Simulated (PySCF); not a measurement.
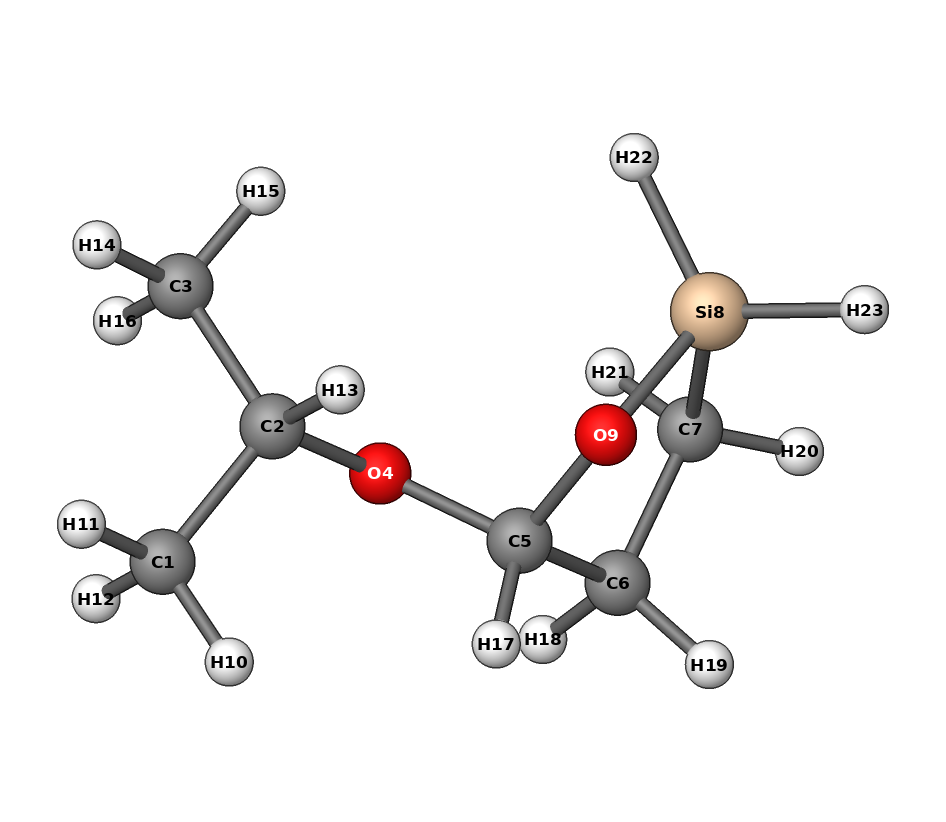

The questions are on isotropic NMR shieldings of the O atoms. Computed geometry: GFN2-xTB optimisation. No frequency run is at hand to confirm it as a minimum. Properties computed with GIAO PBE0/pcSseg-1 NMR shielding, non-relativistic, gas phase (PySCF 2.14.0).

Give the isotropic NMR shieldings of the O atoms atom by atom.

```tsv
atom	σ (ppm)
O4	209.7
O9	253.9
```

The geometry is semi-empirical. Around Si such bond lengths and angles can be off by a tenth of an ångström or more and by several degrees, and values that hang on the shape move with them.

Timing: the PBE0/pcSseg-1 NMR shielding run behind this (23 atoms in its input) needed 48 s on one thread of Arm Neoverse V2, with a peak memory of 1.1 GiB. The host was shared with other jobs, which can slow a run.
